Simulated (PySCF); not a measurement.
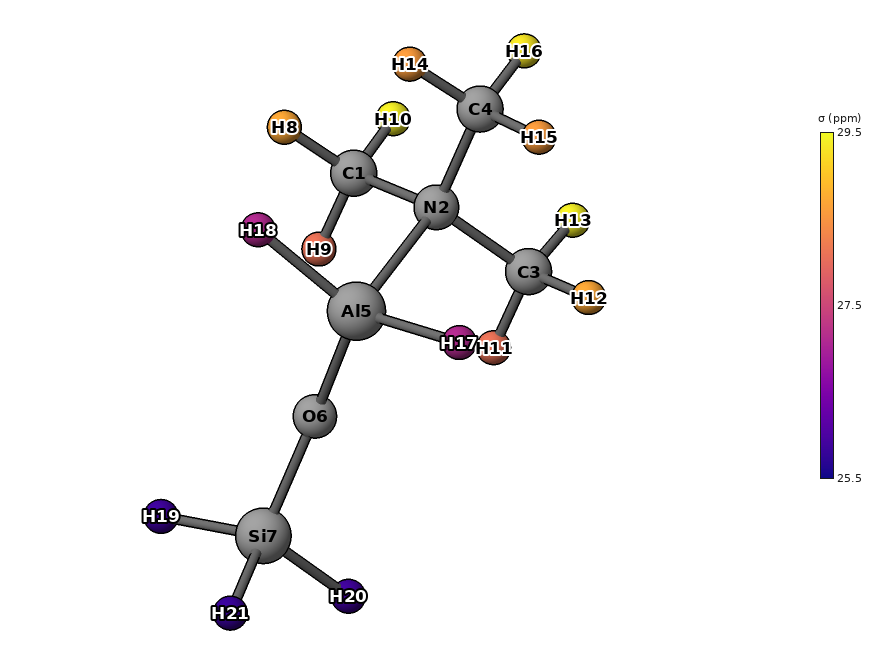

Atoms are coloured by their isotropic NMR shieldings (H only, the others grey). Computed geometry: PBE0-D3(BJ)/def2-SVP optimisation. No frequency run is at hand to confirm it as a minimum. Method: GIAO KT2/pcSseg-1 NMR shielding, non-relativistic, gas phase (PySCF 2.14.0).

Question: Which H atom is the most shielded (lowest chemical shift)?

Answer: H10 (29.40 ppm).

Question: Which H atom is the least shielded (highest chemical shift)?

Answer: H21 (25.83 ppm).

Question: How wide is the range of H shifts?

Answer: 3.57 ppm.

List the isotropic NMR shieldings of the H atoms.

```tsv
atom	σ (ppm)
H8	28.70
H9	28.09
H10	29.40
H11	28.09
H12	28.70
H13	29.39
H14	28.58
H15	28.57
H16	29.33
H17	27.11
H18	27.12
H19	25.89
H20	25.90
H21	25.83
```

A run of the KT2/pcSseg-1 NMR shielding calculation behind this (21 atoms in its input) needed 40 s of wall time on one thread of Arm Neoverse V2, with a peak memory of 0.79 GiB. The host was shared with other jobs.
